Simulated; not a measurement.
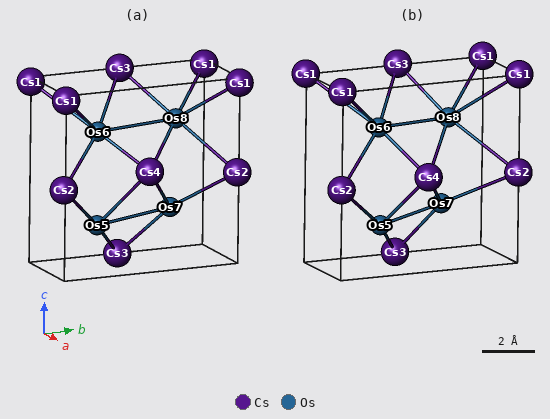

The structure of crystalline CsOs (built on the caesium chloride_221 type) (coarse preliminary run) before (left) and after (right) a relaxation, at one scale.

The picture is a ball-and-stick view of the cell of the calculation, seen slightly off an axis.

Computed with DFT PBE, scalar-relativistic, plane waves, PAW. Settings: plane-wave cutoff 420 eV; k-point mesh 6 × 4 × 4; occupations gaussian; smearing width 0.1 eV; no spin polarisation; cell and atoms relaxed; force threshold 0.015 eV/Å; at most 120 steps.

> What changed between the two?

The run was cut off at its time limit before the relaxation converged, so the last structure is only a point on the way. The energy falls by 198 meV per atom in 2 geometry steps. Largest force component: 1.7 eV/Å at the start, 1.2 eV/Å at the end. The pressure goes from 2.59 to 2.26 GPa. The largest move relative to the cell is that of Os7, 0.34 Å along [0 −2 1]. By element the largest moves are Os 0.34 Å, Cs 0.29 Å. The volume changes by +6.5 %, with a 3.702 → 3.803 Å (+2.7 %), b 7.224 → 7.355 Å (+1.8 %), c 7.370 → 7.509 Å (+1.9 %), α 89.1° → 89.3°, β 88.2° → 86.9°, γ 90.5° → 90.1°. Near-neighbour distances that change, for instance: Os5–Os7 3.264 → 2.755 Å, Cs1–Os8 3.094 → 3.512 Å, Cs3–Cs4 3.422 → 3.814 Å, Cs4–Os7 3.009 → 2.619 Å. The space group stays P1 (No. 1). Cost: 5.4 min on 1 thread of AMD EPYC 7R43 64-Core Processor (Zen 3) (shared host), peak memory 0.73 GiB.
